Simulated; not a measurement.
Geometry relaxation of Mo$_{3}$C (part 1 of 2)

Mo$_{3}$C (I4/mmm, 4 atoms in the cell), computed with DFT PBE, scalar-relativistic, plane waves, PAW, no spin polarisation.

The structure was built on a prototype by a generator; it need not be a known phase. It belongs to a series of runs on one base structure; here: TiAl3 (D0_22) type (I4/mmm, No. 139).

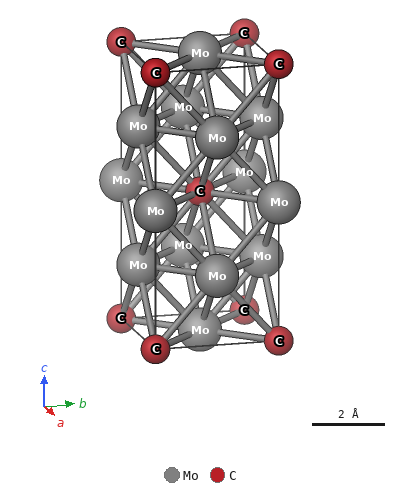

The input geometry (ball-and-stick view of the cell 2 times as large as that of the calculation, set on its symmetry axes, seen slightly off an axis). Near neighbours in the crystal (not all of them lie inside the picture): Mo has 4 C at 2.54 to 2.70 Å and 8 Mo at 2.54 to 2.70 Å; C has 12 Mo at 2.54 to 2.70 Å.

### Input
```yaml
crystal:
  lattice:
    - [-1.798380788, 1.798380788, 4.0171622796]
    - [1.798380788, -1.798380788, 4.0171622796]
    - [1.798380788, 1.798380788, -4.0171622796]
  atoms:
    - { symbol: Mo, position: [0.5, 0.5, 0.0] }
    - { symbol: Mo, position: [0.25, 0.75, 0.5] }
    - { symbol: Mo, position: [0.75, 0.25, 0.5] }
    - { symbol: C, position: [0.0, 0.0, 0.0] }
basis:
  ecutwfc: 420
kpoints:
  mp_grid: { grid: [6, 6, 6] }
hamiltonian:
  xc: pbe
scf:
  occupations: { method: gaussian, width: 0.1 }
  lower_state_search: "off"
output:
  forces: true
  stress: true
  eigenvalues: true
relax:
  adjacent_minimum: "off"
  f_tol: 0.04
  max_steps: 70
  cell: { stress_tol: 0.4 }
```

Launched with:
```bash
dft run input.yaml --threads 1 --pin off --max-ram 2560MiB --backend cpu --events-out ev --progress --plain --runs-dir out
```

### The program's output
```
Engine: dft, x86_64-unknown-linux-gnu
Pseudopotentials: kind: paw
Pseudopotential: Mo, paw, valence charge 14, recommended cutoff 420 eV (normal), Mo.paw
Pseudopotential: C, paw, valence charge 4, recommended cutoff 420 eV (normal), C.paw
Functional definition: PBE
  parameter kappa = 0.804
  parameter beta = 0.06672455060314922
  exchange = pbe_x(kappa = kappa, mu = beta*pi^2/3)
  correlation = pbe_c(beta = beta)
Crystal: 4 atoms, lattice volume = 51.969 Å³
Basis set: ecut = 420 eV, 1009 PW (Γ), exchange–correlation on 64×64×64 points (8 copies of the dense FFT grid, shifted against one another)
Bands: 28, of which v1, the nominal top of the filled ones, is band 23 counted from 1 (22 counted from 0)
Symmetry: 16 space group operations
Space group: I4/mmm (ITA 139), of the structure as read, at distance tolerance 3.7e-5 Å
k-points: 30 of 216
Non-local potential: Mo, projectors of the file, l = 0: 3, l = 1: 2, l = 2: 2, l = 3: 1
Non-local potential: C, projectors of the file, l = 0: 2, l = 1: 2, l = 2: 1
PAW form: soft (Blöchl's): semilocal exchange-correlation on the pseudo side does not see the compensation charge
PAW one-centre angular grid: Mo, 590 points (default); XC on 64 Gauss nodes
PAW one-centre angular grid: C, 110 points (default); XC on 64 Gauss nodes
Initial density: superposition of atomic densities (neutral atoms: chi_scale 0, normalization atom), corrected by the library's trained network
Initial wavefunctions: pseudopotential atomic-orbital guess
Functional: x = pbe(κ = 0.804, μ = 0.2195149727645171), c = pbe(β = 0.06672455060314922)
SCF iter   1: F=—  HF=-15114.884167 eV  |F-HF|=—  |Δ(HF+E_count)|=         —  Δρ=1.01e-2  dr2=4.75e-2  ethr=1.77e-3  ⟨swp⟩=5.0  Hψ=3302  notcnv=0
preconditioner: auto → Kerker (q_TF=auto, 2.673 Å⁻¹)  [metal: Δε(μ)=0.086 eV  Ē_g=5.375 eV  σ=0.100 eV  W_gap=0.46  n_scr=14 (ndim 8)  ℏωp=24.2 eV  f_vac=0.000  D(μ)=3.75/eV (n_scr^D=36)]
SCF iter   2: F=—  HF=-15114.881345 eV  |F-HF|=—  |Δ(HF+E_count)|=   2.82e-3  Δρ=5.12e-3  dr2=1.04e-2  ethr=1.03e-4  ⟨swp⟩=1.0  Hψ=1080  notcnv=0
SCF iter   3: F=—  HF=-15114.880500 eV  |F-HF|=—  |Δ(HF+E_count)|=   8.44e-4  Δρ=7.25e-4  dr2=2.17e-4  ethr=2.25e-5  ⟨swp⟩=1.9  Hψ=975  notcnv=0
SCF iter   4: F=—  HF=-15114.880467 eV  |F-HF|=—  |Δ(HF+E_count)|=   3.36e-5  Δρ=1.26e-4  dr2=7.57e-6  ethr=4.73e-7  ⟨swp⟩=2.1  Hψ=1104  notcnv=0
SCF iter   5: F=—  HF=-15114.880463 eV  |F-HF|=—  |Δ(HF+E_count)|=   3.92e-6  Δρ=3.13e-5  dr2=3.65e-7  ethr=1.65e-8  ⟨swp⟩=2.1  Hψ=1142  notcnv=0
SCF iter   6: F=-15114.880463 eV  HF=-15114.880463 eV  |F-HF|=9.81e-9  |Δ(HF+E_count)|=   2.40e-8  Δρ=6.83e-6  dr2=2.28e-8  ethr=2.17e-10  ⟨swp⟩=5.4  Hψ=2968  notcnv=0
SCF 1 converged in 6 iterations: F = -15114.880463 eV  dr2 = 2.28e-8
  greatest PAW one-centre occupation: 0.998 electrons in one spin orbital (limit 2), on the Mo atom at site 2 (counted from 0), in its partial waves of l = 0
relax step   1: F+E_penalty+E_count = -15114.88046271 eV  Δ(F+E_penalty+E_count) = +0.000e0 eV  max|allowed force component| = 1.214e-17 eV/Å  Δτ_max = 0.0000 Å  P = +6.445 GPa  Ω = 51.969 Å³  (6 SCF iters, dr2 threshold 1.00e-7 eV, accepted)
Crystal: 4 atoms, lattice volume = 54.274 Å³
Basis set: ecut = 420 eV, 1047 PW (Γ), exchange–correlation on 64×64×64 points (8 copies of the dense FFT grid, shifted against one another)
Initial density: handed on by an earlier stage of this run
Initial wavefunctions: those handed on with the density
iter 1 solved again at ethr=5.54e-4 eV; its pass at ethr=3.10e-3 eV (dr2=2.55e-1 eV) is discarded
SCF iter   1: F=—  HF=-15115.103608 eV  |F-HF|=—  |Δ(HF+E_count)|=         —  Δρ=1.75e-2  dr2=2.56e-1  ethr=5.54e-4  ⟨swp⟩=1.0  Hψ=4778  notcnv=0
preconditioner: auto → Kerker (q_TF=auto, 2.654 Å⁻¹)  [metal: Δε(μ)=0.014 eV  Ē_g=5.196 eV  σ=0.100 eV  W_gap=0.08  n_scr=14 (ndim 8)  ℏωp=23.6 eV  f_vac=0.000  D(μ)=3.14/eV (n_scr^D=32)]
SCF iter   2: F=—  HF=-15115.083769 eV  |F-HF|=—  |Δ(HF+E_count)|=   1.98e-2  Δρ=8.13e-3  dr2=4.93e-2  ethr=5.54e-4  ⟨swp⟩=1.2  Hψ=845  notcnv=0
SCF iter   3: F=—  HF=-15115.079557 eV  |F-HF|=—  |Δ(HF+E_count)|=   4.21e-3  Δρ=1.33e-3  dr2=6.09e-4  ethr=1.07e-4  ⟨swp⟩=1.6  Hψ=870  notcnv=0
SCF iter   4: F=—  HF=-15115.079555 eV  |F-HF|=—  |Δ(HF+E_count)|=   1.80e-6  Δρ=2.32e-4  dr2=4.17e-5  ethr=1.32e-6  ⟨swp⟩=2.5  Hψ=1513  notcnv=0
SCF iter   5: F=—  HF=-15115.079548 eV  |F-HF|=—  |Δ(HF+E_count)|=   7.12e-6  Δρ=5.88e-5  dr2=1.62e-6  ethr=9.06e-8  ⟨swp⟩=1.9  Hψ=1021  notcnv=0
SCF iter   6: F=-15115.079548 eV  HF=-15115.079548 eV  |F-HF|=2.35e-8  |Δ(HF+E_count)|=   2.15e-7  Δρ=1.38e-5  dr2=8.99e-8  ethr=8.70e-10  ⟨swp⟩=5.3  Hψ=3271  notcnv=0
SCF 2 converged in 6 iterations: F = -15115.079548 eV  dr2 = 8.99e-8
relax step   2: F+E_penalty+E_count = -15115.07954752 eV  Δ(F+E_penalty+E_count) = -1.991e-1 eV  max|allowed force component| = 5.204e-18 eV/Å  Δτ_max = 0.0000 Å  P = -4.809 GPa  Ω = 54.274 Å³  energy of the carried Pulay correction = -1.840e-3 eV  (6 SCF iters, dr2 threshold 4.00e-7 eV, accepted)
Crystal: 4 atoms, lattice volume = 55.043 Å³
Basis set: ecut = 420 eV, 1079 PW (Γ), exchange–correlation on 64×64×64 points (8 copies of the dense FFT grid, shifted against one another)
iter 1 solved again at ethr=4.20e-4 eV; its pass at ethr=3.10e-3 eV (dr2=1.93e-1 eV) is discarded
SCF iter   1: F=—  HF=-15115.279070 eV  |F-HF|=—  |Δ(HF+E_count)|=         —  Δρ=1.34e-2  dr2=1.95e-1  ethr=4.20e-4  ⟨swp⟩=1.0  Hψ=5049  notcnv=0
preconditioner: auto → Kerker (q_TF=auto, 2.648 Å⁻¹)  [metal: Δε(μ)=0.046 eV  Ē_g=5.210 eV  σ=0.100 eV  W_gap=0.25  n_scr=14 (ndim 8)  ℏωp=23.5 eV  f_vac=0.000  D(μ)=1.22/eV (n_scr^D=10)]
SCF iter   2: F=—  HF=-15115.263641 eV  |F-HF|=—  |Δ(HF+E_count)|=   1.54e-2  Δρ=6.39e-3  dr2=4.14e-2  ethr=4.20e-4  ⟨swp⟩=1.0  Hψ=841  notcnv=0
SCF iter   3: F=—  HF=-15115.259294 eV  |F-HF|=—  |Δ(HF+E_count)|=   4.35e-3  Δρ=1.13e-3  dr2=6.22e-4  ethr=9.00e-5  ⟨swp⟩=1.6  Hψ=874  notcnv=0
SCF iter   4: F=—  HF=-15115.259199 eV  |F-HF|=—  |Δ(HF+E_count)|=   9.41e-5  Δρ=2.05e-4  dr2=3.28e-5  ethr=1.35e-6  ⟨swp⟩=2.7  Hψ=1409  notcnv=0
SCF iter   5: F=—  HF=-15115.259194 eV  |F-HF|=—  |Δ(HF+E_count)|=   5.50e-6  Δρ=5.39e-5  dr2=1.37e-6  ethr=7.14e-8  ⟨swp⟩=2.4  Hψ=1154  notcnv=0
SCF iter   6: F=-15115.259194 eV  HF=-15115.259194 eV  |F-HF|=1.98e-8  |Δ(HF+E_count)|=   2.02e-7  Δρ=1.13e-5  dr2=6.64e-8  ethr=8.70e-10  ⟨swp⟩=5.4  Hψ=3288  notcnv=0
SCF 3 converged in 6 iterations: F = -15115.259194 eV  dr2 = 6.64e-8
relax step   3: F+E_penalty+E_count = -15115.25919371 eV  Δ(F+E_penalty+E_count) = -1.796e-1 eV  max|allowed force component| = 1.388e-17 eV/Å  Δτ_max = 0.0000 Å  P = -7.807 GPa  Ω = 55.043 Å³  energy of the carried Pulay correction = -2.370e-3 eV  (6 SCF iters, dr2 threshold 4.00e-7 eV, accepted)
Crystal: 4 atoms, lattice volume = 54.015 Å³
Basis set: ecut = 420 eV, 1055 PW (Γ), exchange–correlation on 64×64×64 points (8 copies of the dense FFT grid, shifted against one another)
iter 1 solved again at ethr=4.58e-4 eV; its pass at ethr=3.10e-3 eV (dr2=2.11e-1 eV) is discarded
SCF iter   1: F=—  HF=-15115.337239 eV  |F-HF|=—  |Δ(HF+E_count)|=         —  Δρ=1.29e-2  dr2=2.13e-1  ethr=4.58e-4  ⟨swp⟩=1.0  Hψ=4953  notcnv=0
preconditioner: auto → none  [insulator: Δε(μ)=0.109 eV  Ē_g=5.393 eV  σ=0.100 eV  W_gap=0.53  n_scr=14 (ndim 8)  ℏωp=23.7 eV  f_vac=0.000  D(μ)=2.23/eV (n_scr^D=14)  ε∞_Penn≈20.3]
SCF iter   2: F=—  HF=-15115.314740 eV  |F-HF|=—  |Δ(HF+E_count)|=   2.25e-2  Δρ=3.20e-3  dr2=6.39e-3  ethr=4.58e-4  ⟨swp⟩=1.5  Hψ=884  notcnv=0
SCF iter   3: F=—  HF=-15115.314262 eV  |F-HF|=—  |Δ(HF+E_count)|=   4.78e-4  Δρ=9.65e-4  dr2=2.36e-4  ethr=1.39e-5  ⟨swp⟩=1.3  Hψ=854  notcnv=0
SCF iter   4: F=—  HF=-15115.314314 eV  |F-HF|=—  |Δ(HF+E_count)|=   5.26e-5  Δρ=1.73e-4  dr2=1.64e-5  ethr=5.13e-7  ⟨swp⟩=2.2  Hψ=1061  notcnv=0
iter 5 did not close the SCF: its close was put off for the readings that it lacked (scf_convergence_deferred on its scf_iter line)
SCF iter   5: F=-15115.314314 eV  HF=-15115.314314 eV  |F-HF|=4.66e-8  |Δ(HF+E_count)|=   6.67e-7  Δρ=3.79e-5  dr2=2.79e-7  ethr=3.57e-8  ⟨swp⟩=2.0  Hψ=1122  notcnv=0
SCF iter   6: F=-15115.314314 eV  HF=-15115.314314 eV  |F-HF|=1.53e-9  |Δ(HF+E_count)|=   1.25e-7  Δρ=6.90e-6  dr2=8.81e-9  ethr=6.06e-10  ⟨swp⟩=2.5  Hψ=3126  notcnv=0
SCF 4 converged in 6 iterations: F = -15115.314314 eV  dr2 = 8.81e-9
relax step   4: F+E_penalty+E_count = -15115.31431364 eV  Δ(F+E_penalty+E_count) = -5.512e-2 eV  max|allowed force component| = 5.204e-18 eV/Å  Δτ_max = 0.0000 Å  P = -1.662 GPa  Ω = 54.015 Å³  energy of the carried Pulay correction = -1.461e-3 eV  (6 SCF iters, dr2 threshold 4.00e-7 eV, accepted)
Crystal: 4 atoms, lattice volume = 53.767 Å³
iter 1 solved again at ethr=2.72e-5 eV; its pass at ethr=3.10e-3 eV (dr2=1.25e-2 eV) is discarded
SCF iter   1: F=—  HF=-15115.334544 eV  |F-HF|=—  |Δ(HF+E_count)|=         —  Δρ=3.24e-3  dr2=1.24e-2  ethr=2.72e-5  ⟨swp⟩=1.1  Hψ=4377  notcnv=0
preconditioner: auto → Kerker (q_TF=auto, 2.658 Å⁻¹)  [metal: Δε(μ)=0.029 eV  Ē_g=5.381 eV  σ=0.100 eV  W_gap=0.16  n_scr=14 (ndim 8)  ℏωp=23.8 eV  f_vac=0.000  D(μ)=1.68/eV (n_scr^D=10)]
SCF iter   2: F=—  HF=-15115.333671 eV  |F-HF|=—  |Δ(HF+E_count)|=   8.73e-4  Δρ=1.61e-3  dr2=2.87e-3  ethr=2.70e-5  ⟨swp⟩=1.0  Hψ=840  notcnv=0
SCF iter   3: F=—  HF=-15115.333357 eV  |F-HF|=—  |Δ(HF+E_count)|=   3.14e-4  Δρ=2.78e-4  dr2=6.40e-5  ethr=6.24e-6  ⟨swp⟩=1.2  Hψ=850  notcnv=0
SCF iter   4: F=—  HF=-15115.333353 eV  |F-HF|=—  |Δ(HF+E_count)|=   3.41e-6  Δρ=5.33e-5  dr2=1.33e-6  ethr=1.39e-7  ⟨swp⟩=1.3  Hψ=853  notcnv=0
iter 5 did not close the SCF: its close was put off for the readings that it lacked (scf_convergence_deferred on its scf_iter line)
SCF iter   5: F=-15115.333353 eV  HF=-15115.333353 eV  |F-HF|=3.99e-8  |Δ(HF+E_count)|=   2.18e-7  Δρ=1.35e-5  dr2=8.63e-8  ethr=2.89e-9  ⟨swp⟩=2.0  Hψ=1168  notcnv=0
SCF iter   6: F=-15115.333353 eV  HF=-15115.333353 eV  |F-HF|=5.00e-10  |Δ(HF+E_count)|=   1.24e-8  Δρ=2.48e-6  dr2=2.66e-9  ethr=1.88e-10  ⟨swp⟩=2.2  Hψ=2647  notcnv=0
SCF 5 converged in 6 iterations: F = -15115.333353 eV  dr2 = 2.66e-9
relax step   5: F+E_penalty+E_count = -15115.33335305 eV  Δ(F+E_penalty+E_count) = -1.904e-2 eV  max|allowed force component| = 2.602e-18 eV/Å  Δτ_max = 0.0000 Å  P = -1.371 GPa  Ω = 53.767 Å³  energy of the carried Pulay correction = -1.287e-3 eV  (6 SCF iters, dr2 threshold 4.00e-7 eV, accepted)
Crystal: 4 atoms, lattice volume = 53.427 Å³
iter 1 solved again at ethr=1.41e-6 eV; its pass at ethr=3.10e-3 eV (dr2=6.50e-4 eV) is discarded
SCF iter   1: F=—  HF=-15115.336142 eV  |F-HF|=—  |Δ(HF+E_count)|=         —  Δρ=9.61e-4  dr2=6.49e-4  ethr=1.41e-6  ⟨swp⟩=2.0  Hψ=4960  notcnv=0
preconditioner: auto → Kerker (q_TF=auto, 2.661 Å⁻¹)  [metal: Δε(μ)=0.059 eV  Ē_g=5.408 eV  σ=0.100 eV  W_gap=0.30  n_scr=14 (ndim 8)  ℏωp=23.8 eV  f_vac=0.000  D(μ)=1.56/eV (n_scr^D=10)]
SCF iter   2: F=—  HF=-15115.336104 eV  |F-HF|=—  |Δ(HF+E_count)|=   3.77e-5  Δρ=5.40e-4  dr2=1.85e-4  ethr=1.41e-6  ⟨swp⟩=1.0  Hψ=840  notcnv=0
SCF iter   3: F=—  HF=-15115.336087 eV  |F-HF|=—  |Δ(HF+E_count)|=   1.72e-5  Δρ=7.27e-5  dr2=2.28e-6  ethr=4.02e-7  ⟨swp⟩=1.6  Hψ=871  notcnv=0
iter 4 did not close the SCF: its close was put off for the readings that it lacked (scf_convergence_deferred on its scf_iter line)
SCF iter   4: F=-15115.336087 eV  HF=-15115.336087 eV  |F-HF|=1.08e-8  |Δ(HF+E_count)|=   1.32e-7  Δρ=1.10e-5  dr2=4.19e-8  ethr=4.95e-9  ⟨swp⟩=2.2  Hψ=1236  notcnv=0
iter 5 did not close the SCF: its close was put off for the readings that it lacked (scf_convergence_deferred on its scf_iter line)
SCF iter   5: F=-15115.336087 eV  HF=-15115.336087 eV  |F-HF|=1.00e-9  |Δ(HF+E_count)|=   1.49e-9  Δρ=2.18e-6  dr2=2.55e-9  ethr=9.12e-11  ⟨swp⟩=2.6  Hψ=1441  notcnv=0
SCF iter   6: F=-15115.336087 eV  HF=-15115.336087 eV  |F-HF|=3.64e-11  |Δ(HF+E_count)|=  2.84e-10  Δρ=5.33e-7  dr2=1.33e-10  ethr=5.53e-12  ⟨swp⟩=1.1  Hψ=2128  notcnv=0
the search or the solves at the SCF's close seem to have found levels that the self-consistency loop had missed (the run counts 1). By its estimate they hold under 1e-12 electrons; where the run keeps them, the occupations were computed again with them
SCF 6 converged in 6 iterations: F = -15115.336087 eV  dr2 = 1.33e-10
relax step   6: F+E_penalty+E_count = -15115.33608665 eV  Δ(F+E_penalty+E_count) = -2.734e-3 eV  max|allowed force component| = 5.638e-18 eV/Å  Δτ_max = 0.0000 Å  P = -0.071 GPa  Ω = 53.427 Å³  energy of the carried Pulay correction = -1.019e-3 eV  (6 SCF iters, dr2 threshold 4.00e-7 eV, accepted)
Basis set: ecut = 420 eV, 1047 PW (Γ), exchange–correlation on 72×72×72 points (8 copies of the dense FFT grid, shifted against one another)
Initial wavefunctions: pseudopotential atomic-orbital guess (no wavefunctions were taken with the density)
iter 1 solved again at ethr=7.65e-8 eV; its pass at ethr=3.10e-3 eV (dr2=3.52e-5 eV) is discarded
SCF iter   1: F=—  HF=-15115.340848 eV  |F-HF|=—  |Δ(HF+E_count)|=         —  Δρ=4.41e-4  dr2=1.31e-5  ethr=7.65e-8  ⟨swp⟩=3.0  Hψ=5212  notcnv=0
preconditioner: auto → Kerker (q_TF=auto, 2.661 Å⁻¹)  [metal: Δε(μ)=0.018 eV  Ē_g=5.408 eV  σ=0.100 eV  W_gap=0.10  n_scr=14 (ndim 8)  ℏωp=23.8 eV  f_vac=0.000  D(μ)=1.54/eV (n_scr^D=10)]
SCF iter   2: F=—  HF=-15115.340921 eV  |F-HF|=—  |Δ(HF+E_count)|=   7.28e-5  Δρ=2.31e-4  dr2=2.98e-6  ethr=2.86e-8  ⟨swp⟩=2.0  Hψ=1066  notcnv=0
SCF iter   3: F=—  HF=-15115.340951 eV  |F-HF|=—  |Δ(HF+E_count)|=   2.99e-5  Δρ=2.05e-5  dr2=4.01e-8  ethr=6.47e-9  ⟨swp⟩=2.0  Hψ=1157  notcnv=0
iter 4 did not close the SCF: its close was put off for the readings that it lacked (scf_convergence_deferred on its scf_iter line)
SCF iter   4: F=-15115.340951 eV  HF=-15115.340951 eV  |F-HF|=1.53e-10  |Δ(HF+E_count)|=   1.41e-7  Δρ=2.01e-6  dr2=1.64e-9  ethr=8.72e-11  ⟨swp⟩=2.0  Hψ=1175  notcnv=0
iter 5 did not close the SCF: its close was put off for the readings that it lacked (scf_convergence_deferred on its scf_iter line)
SCF iter   5: F=-15115.340951 eV  HF=-15115.340951 eV  |F-HF|=4.73e-11  |Δ(HF+E_count)|=  5.69e-10  Δρ=4.65e-7  dr2=1.32e-10  ethr=3.57e-12  ⟨swp⟩=1.9  Hψ=1046  notcnv=0
SCF iter   6: F=-15115.340951 eV  HF=-15115.340951 eV  |F-HF|=0.00e0  |Δ(HF+E_count)|=  3.64e-12  Δρ=7.38e-8  dr2=3.23e-12  ethr=1.00e-12  ⟨swp⟩=2.0  Hψ=2406  notcnv=0
SCF 7 converged in 6 iterations: F = -15115.340951 eV  dr2 = 3.23e-12
relax step   7: F+E_penalty+E_count = -15115.34095070 eV  Δ(F+E_penalty+E_count) = -4.864e-3 eV  max|allowed force component| = 8.674e-18 eV/Å  Δτ_max = 0.0000 Å  P = +0.042 GPa  Ω = 53.427 Å³  stress off target by 4.56e-1 GPa  SCF on the basis re-selected at this cell (its energy is not comparable with the rows above)  (6 SCF iters)
basis re-selected at this cell: Δ(F+E_penalty+E_count) = -4.864e-3 eV, ΔP = +0.113 GPa vs the last step (what re-selecting the basis moved, of the pressure what is left beyond the Pulay correction that the steps carried, after the strain that the cell walked since its last selection, with what the two solves' SCF thresholds leave and, on support functions, any second-order correction that the steps lacked; it is no measure of the basis error at this ecutwfc). The dense FFT grid was sized anew with the basis: this SCF ran on 36×36×36 points, the steps before it on 32×32×32, so part of this shift can come from that change (see relax.cell in the input reference). This SCF's stress stands 4.56e-1 GPa from its target on what of the cell is left free (relax.cell.stress_tol is 4.00e-1 GPa) and its largest allowed force component is 8.67e-18 eV/Å (relax.f_tol is 4.00e-2 eV/Å): not within both, so this SCF does not close the relaxation
Crystal: 4 atoms, lattice volume = 53.452 Å³
iter 1 solved again at ethr=3.48e-7 eV; its pass at ethr=3.10e-3 eV (dr2=1.60e-4 eV) is discarded
```

Time and hardware: the PBE cell relaxation behind this (4 atoms in its input) took 21 s (wall time) on one thread of Intel Xeon Platinum 8488C (Sapphire Rapids), with a peak memory of 0.4 GiB. The host was shared, so the time is rough. The program was a development build.
